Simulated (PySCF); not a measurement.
C4H6O (charge +1): geometry relaxation

C4H6O, charge +1, multiplicity 2, computed with PBE0-D3(BJ)/def2-SVP geometry optimisation, gas phase (PySCF 2.14.0).

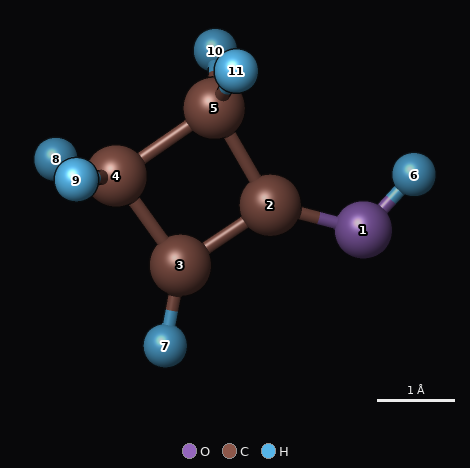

The input geometry (ball-and-stick view, seen at a tilt; atoms are numbered from 1 in the order of the input). Bond lengths as drawn: C–C 1.41 to 1.55 Å, C–H 1.08 to 1.10 Å, C–O 1.28 Å and H–O 0.98 Å.

## Summary

```json
{"quantity": "outcome", "value": "converged"}
{"quantity": "total energy", "value": "−230.476133 hartree"}
{"quantity": "⟨S²⟩", "value": "0.754"}
{"quantity": "point group", "value": "Cs"}
{"quantity": "hardware", "value": "1 CPU thread, shared host"}
{"quantity": "wall time", "value": "36 s"}
{"quantity": "peak memory", "value": "0.45 GiB"}
```

## Input
```
{"job": {"xc": "PBE0", "basis": "def2-SVP", "d3": "d3bj", "grid": 1, "kind": "geom"}, "charge": 1, "multiplicity": 2}
O      1.731035    -1.037166    -0.389003
C      0.650450    -0.397419    -0.152953
C     -0.681008    -0.840327    -0.027228
C     -1.176890     0.517377     0.225752
C      0.284588     1.029942     0.091346
H      2.555497    -0.516150    -0.434345
H     -1.148988    -1.806908    -0.093877
H     -1.898479     0.889400    -0.509886
H     -1.661888     0.659231     1.197747
H      0.473007     1.705229    -0.743897
H      0.715883     1.472394     0.990066
```

The first line tells a small driver script what to run in PySCF; the rest is the geometry in Å.

Run as:
```bash
OMP_NUM_THREADS=1 python <driver script> task.json out
```

## What the program printed
```
step   0  E = -230.47461414  max force = 0.015328
step   1  E = -230.47594120  max force = 0.004053
step   2  E = -230.47497852  max force = 0.009262
step   3  E = -230.47603068  max force = 0.002852
step   4  E = -230.47609789  max force = 0.002184
step   5  E = -230.47612923  max force = 0.000278
step   6  E = -230.47613077  max force = 0.000455
step   7  E = -230.47613267  max force = 0.000122
optimisation converged
```

## Trajectory as extended XYZ (Å, eV, eV/Å), 8 frames, from step=0 to step=7
```
11
Properties=species:S:1:pos:R:3:forces:R:3 step=0 energy=-6271.53369
O     1.7310   -1.0372   -0.3890   -0.3268  -0.2690   0.0089
C     0.6504   -0.3974   -0.1530    0.7882   0.4739  -0.0366
C    -0.6810   -0.8403   -0.0272   -0.1751  -0.4007  -0.0345
C    -1.1769    0.5174    0.2258    0.2208   0.2428  -0.0006
C     0.2846    1.0299    0.0914   -0.1673  -0.0247   0.0196
H     2.5555   -0.5161   -0.4344   -0.2012   0.1755   0.0533
H    -1.1490   -1.8069   -0.0939   -0.2550  -0.6458  -0.0515
H    -1.8985    0.8894   -0.5099   -0.1721   0.0928  -0.3293
H    -1.6619    0.6592    1.1978   -0.0722  -0.0045   0.3764
H     0.4730    1.7052   -0.7439    0.1313   0.2317  -0.3619
H     0.7159    1.4724    0.9901    0.2294   0.1279   0.3562
11
Properties=species:S:1:pos:R:3:forces:R:3 step=1 energy=-6271.56980
O     1.7286   -1.0697   -0.2119    0.1354   0.1189  -0.0577
C     0.6538   -0.3935   -0.1164   -0.1981  -0.2084   0.1035
C    -0.6920   -0.8508   -0.0729    0.0616  -0.0272  -0.0325
C    -1.1833    0.5330    0.1494   -0.1211   0.0169  -0.0027
C     0.2863    1.0411    0.0653    0.0761   0.1202   0.0201
H     2.5354   -0.5210   -0.1790    0.0217  -0.0508  -0.0316
H    -1.1564   -1.8384   -0.1618    0.0208   0.0378   0.0072
H    -1.8803    0.9016   -0.6263    0.0248   0.0152   0.0219
H    -1.6836    0.6743    1.1257   -0.0016   0.0132  -0.0195
H     0.5224    1.6887   -0.7970    0.0090  -0.0321   0.0122
H     0.7048    1.5073    0.9746   -0.0286  -0.0038  -0.0209
11
Properties=species:S:1:pos:R:3:forces:R:3 step=2 energy=-6271.54361
O     1.6335   -0.9685   -0.7469    0.2280   0.1102   0.0877
C     0.6462   -0.3768   -0.2039   -0.4763  -0.1577  -0.2523
C    -0.6588   -0.8852    0.0592    0.0773   0.0607   0.0873
C    -1.1487    0.4902    0.3700   -0.1112  -0.0740   0.0825
C     0.2998    1.0305    0.1587    0.1231   0.0748  -0.0569
H     2.3801   -0.3665   -0.9268    0.1124  -0.0883   0.0240
H    -1.1039   -1.8911    0.0190    0.0879   0.2360   0.0038
H    -1.8953    0.8639   -0.3598    0.0442  -0.0429   0.1142
H    -1.5842    0.6079    1.3837    0.0492   0.0232  -0.1416
H     0.4595    1.7523   -0.6673   -0.0800  -0.0632   0.1656
H     0.8040    1.4161    1.0659   -0.0546  -0.0787  -0.1144
11
Properties=species:S:1:pos:R:3:forces:R:3 step=3 energy=-6271.57224
O     1.7153   -0.9931   -0.5196   -0.0620  -0.0887   0.0383
C     0.6475   -0.3825   -0.1854    0.1014   0.1466  -0.0330
C    -0.6737   -0.8730   -0.0081   -0.0145  -0.0195  -0.0068
C    -1.1751    0.4976    0.2802    0.0150   0.0071   0.0035
C     0.2803    1.0355    0.1152   -0.0297  -0.0643  -0.0131
H     2.4986   -0.4158   -0.5902   -0.0066   0.0164   0.0136
H    -1.1231   -1.8688   -0.0689    0.0116   0.0145  -0.0031
H    -1.9078    0.8707   -0.4589   -0.0122  -0.0081   0.0091
H    -1.6330    0.6205    1.2788    0.0031  -0.0056  -0.0079
H     0.4575    1.7372   -0.7174   -0.0165   0.0122   0.0075
H     0.7484    1.4454    1.0263    0.0103  -0.0107  -0.0080
11
Properties=species:S:1:pos:R:3:forces:R:3 step=4 energy=-6271.57407
O     1.7325   -1.0381   -0.3346    0.0256   0.0637  -0.0144
C     0.6554   -0.3841   -0.1449   -0.0658  -0.1123   0.0089
C    -0.6804   -0.8589   -0.0518    0.0187   0.0138   0.0091
C    -1.1845    0.5155    0.2029    0.0009  -0.0002  -0.0112
C     0.2782    1.0421    0.0849    0.0174   0.0466   0.0333
H     2.5362   -0.4846   -0.3448   -0.0008  -0.0019  -0.0110
H    -1.1333   -1.8501   -0.1315   -0.0135  -0.0401  -0.0076
H    -1.9013    0.8856   -0.5521    0.0029   0.0139  -0.0187
H    -1.6654    0.6442    1.1892   -0.0058  -0.0014   0.0221
H     0.4837    1.7162   -0.7629    0.0218  -0.0021  -0.0242
H     0.7152    1.4841    0.9959   -0.0015   0.0200   0.0138
11
Properties=species:S:1:pos:R:3:forces:R:3 step=5 energy=-6271.57492
O     1.7348   -1.0153   -0.3927   -0.0072  -0.0053   0.0057
C     0.6546   -0.3824   -0.1558    0.0061   0.0143   0.0023
C    -0.6756   -0.8670   -0.0396    0.0005  -0.0037  -0.0020
C    -1.1840    0.5050    0.2263    0.0004   0.0024   0.0013
C     0.2753    1.0404    0.0977   -0.0016  -0.0054  -0.0013
H     2.5280   -0.4477   -0.4222   -0.0012  -0.0017  -0.0009
H    -1.1241   -1.8616   -0.1173    0.0028   0.0000  -0.0028
H    -1.9052    0.8758   -0.5249    0.0009  -0.0004  -0.0012
H    -1.6596    0.6282    1.2165   -0.0012  -0.0013  -0.0016
H     0.4722    1.7227   -0.7466    0.0013  -0.0012  -0.0005
H     0.7188    1.4748    1.0095   -0.0008   0.0023   0.0009
11
Properties=species:S:1:pos:R:3:forces:R:3 step=6 energy=-6271.57496
O     1.7401   -1.0186   -0.3574   -0.0104  -0.0117  -0.0037
C     0.6564   -0.3836   -0.1437    0.0164   0.0234   0.0045
C    -0.6758   -0.8666   -0.0467   -0.0037  -0.0051  -0.0014
C    -1.1867    0.5065    0.2087    0.0023   0.0014   0.0027
C     0.2743    1.0410    0.0956   -0.0038  -0.0098  -0.0031
H     2.5344   -0.4522   -0.3767   -0.0012   0.0020   0.0006
H    -1.1236   -1.8612   -0.1295    0.0020   0.0030  -0.0005
H    -1.9003    0.8762   -0.5502    0.0022  -0.0024  -0.0006
H    -1.6718    0.6317    1.1941   -0.0031   0.0000  -0.0023
H     0.4812    1.7163   -0.7520    0.0017  -0.0020   0.0018
H     0.7070    1.4830    1.0090   -0.0024   0.0012   0.0020
11
Properties=species:S:1:pos:R:3:forces:R:3 step=7 energy=-6271.57501
O     1.7409   -1.0215   -0.3432    0.0018   0.0008  -0.0036
C     0.6574   -0.3835   -0.1375   -0.0012  -0.0055   0.0063
C    -0.6758   -0.8657   -0.0505    0.0017   0.0035  -0.0013
C    -1.1879    0.5080    0.1991    0.0007  -0.0011   0.0004
C     0.2744    1.0413    0.0975   -0.0013   0.0012  -0.0030
H     2.5370   -0.4574   -0.3565   -0.0001   0.0014  -0.0004
H    -1.1231   -1.8601   -0.1358   -0.0011  -0.0010  -0.0005
H    -1.8945    0.8769   -0.5666    0.0015  -0.0002  -0.0012
H    -1.6817    0.6348    1.1799   -0.0025   0.0012   0.0004
H     0.4889    1.7151   -0.7492    0.0012   0.0012   0.0014
H     0.6996    1.4846    1.0138   -0.0009  -0.0013   0.0015
```

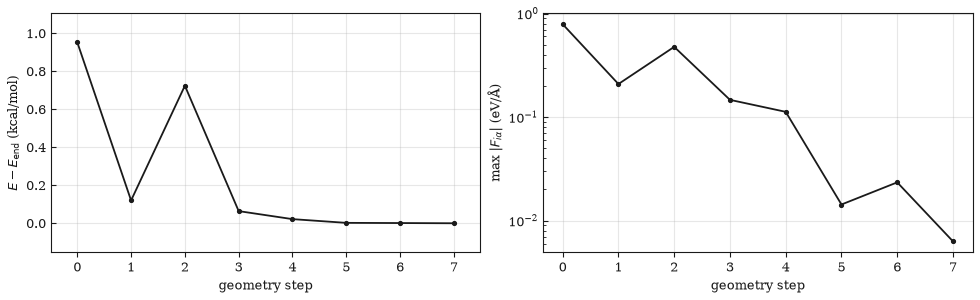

Progress of the relaxation, step by step (steps are counted from 0).

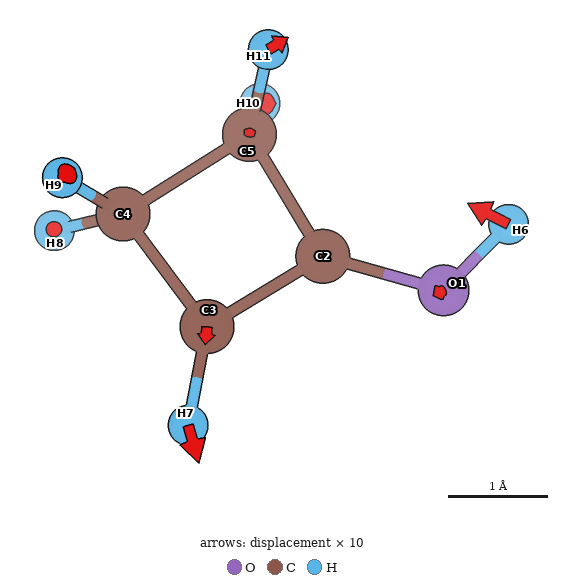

The starting structure with the displacements as red arrows, magnified 10 times (ball-and-stick view, seen at a tilt). The two geometries are laid on each other by the best rigid fit. The atom that moves furthest after the best rigid fit is H6 (0.048 Å). By element the largest moves are H 0.048 Å, C 0.020 Å, O 0.015 Å. Among the contacts that change: C3–C4 1.467 → 1.487 Å, C3–H7 1.076 → 1.094 Å, C5–H10 1.090 → 1.103 Å, C2–C3 1.409 → 1.420 Å. Among the angles that change: C2–O1–H6 117.1° → 114.0°. The energy falls by 0.95 kcal/mol in 7 geometry steps. Largest force component: 0.79 eV/Å at the start, 0.0063 eV/Å at the end. (Atoms are counted from 1 in the order of the input.)

Hardware used: one thread of Intel Xeon Platinum 8488C. The machine was shared with other jobs.
